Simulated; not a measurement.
**TiSe3: a trial structure relaxed**

Where does TiSe3 go from the start given, Cu3Au (L1_2) type (Pm-3m, No. 221)?

Method: DFT r2SCAN, scalar-relativistic, plane waves, PAW.

**1. The structure to begin with**

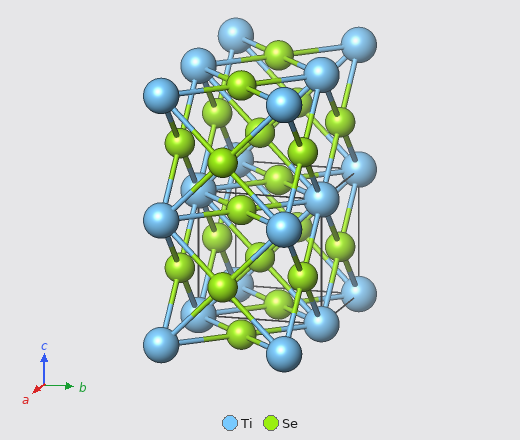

Start, viewed slightly off an axis; titanium blue, selenium green. 2×1×2 cells are drawn. Atoms on the faces are drawn again on the opposite ones.

Coordinates:

```
CELL_PARAMETERS angstrom
4.49466 0.00000 0.00000
0.00000 4.49466 0.00000
0.00000 0.00000 4.49466
ATOMIC_POSITIONS crystal
Ti 0.00000 0.00000 0.00000
Se 0.00000 0.50000 0.50000
Se 0.50000 0.00000 0.50000
Se 0.50000 0.50000 0.00000
```

**2. Probe: one point at the start**

Input file input.yaml:

```yaml
crystal:
  lattice:
    - [4.4946563772, 0.0, 0.0]
    - [0.0, 4.4946563772, 0.0]
    - [0.0, 0.0, 4.4946563772]
  atoms:
    - { symbol: Ti, position: [0.0, 0.0, 0.0], spin: 1.0 }
    - { symbol: Se, position: [0.0, 0.5, 0.5] }
    - { symbol: Se, position: [0.5, 0.0, 0.5] }
    - { symbol: Se, position: [0.5, 0.5, 0.0] }
basis:
  ecutwfc: 500
kpoints:
  mp_grid: { grid: [4, 4, 4] }
hamiltonian:
  xc: r2scan
scf:
  occupations: { method: gaussian, width: 0.1 }
  lower_state_search: "off"
output:
  forces: true
  stress: true
  eigenvalues: true
  populations: true
magnetization:
  spin_polarized: true
```

Command:

```
$ dft run input.yaml --threads 1 --pin off --max-ram 2560MiB --backend cpu --events-out ev --progress --plain --runs-dir out
```

Output (excerpt; [...] marks lines left out):

```text
[...]
this state was not tested for a lower state beside it, because the mixer in use, unlike msr1, does not test its closes by its own steps (another_mixer; see scf.mixing.algorithm and scf.lower_state_search)
SCF converged after 24 iterations
Magnetization: 1.2991 μB (30.6496 up, 29.3504 down)
Absolute magnetization: 2.1708 μB (∫|ρ↑−ρ↓|, with the PAW one-centre terms)
Spin contamination: 0.2458 ħ² per cell (⟨S²⟩ above its minimum at these occupations)
Per-site moments (μB) at R_I (Å): [(1.5851507987897961, 1.311008326411361), (-0.13419411998368186, 1.311008326411361), (-0.1341941199836816, 1.311008326411361), (-0.13419411998368186, 1.311008326411361)]
[...]
--- Forces (eV/Å), atoms counted from 1 ---
  atom   1  Ti    -0.00000000     0.00000000     0.00000000
  atom   2  Se     0.00000000    -0.00000000    -0.00000000
  atom   3  Se    -0.00000000     0.00000000    -0.00000000
  atom   4  Se    -0.00000000     0.00000000     0.00000000
[...]
--- Stress (GPa, compression-positive) ---
       -6.764371       0.000000       0.000000
        0.000000      -6.764371       0.000000
        0.000000       0.000000      -6.764371
  P = ⅓ Tr σ = -6.7644 GPa (-67.644 kbar)
--- Band table (eV; the first three rows and the last of 20) ---
[...]
--- Löwdin populations: 4 sites ---
  site symbol       q [e]    m [muB]
     0     Ti     11.0481     1.7772
     1     Se     16.2640    -0.1623
     2     Se     16.2640    -0.1623
     3     Se     16.2640    -0.1623
  spilling = 0.002665 (of n_electrons = 60.000000)
```

Run time: 14 s. Hardware: 1 thread of INTEL XEON PLATINUM 8581C at 2.30GHz (Emerald Rapids), shared host; peak memory 0.66 GiB.

Per atom:

```tsv
atom	moment in the atom's sphere (μB)	Löwdin electrons
Ti1	1.59	11.05
Se2	-0.13	16.26
Se3	-0.13	16.26
Se4	-0.13	16.26
```

The Löwdin counts miss 0.16 of the 60 electrons, which the atomic orbitals do not span, so they are no charges.

Read-out: pressure -6.8 GPa, largest force 0.00 eV/Å, gap on this mesh none (metal). With stress or forces this large, a rough relaxation on a coarse mesh goes ahead of the careful one.

(Part 1 of 4 ends here.)
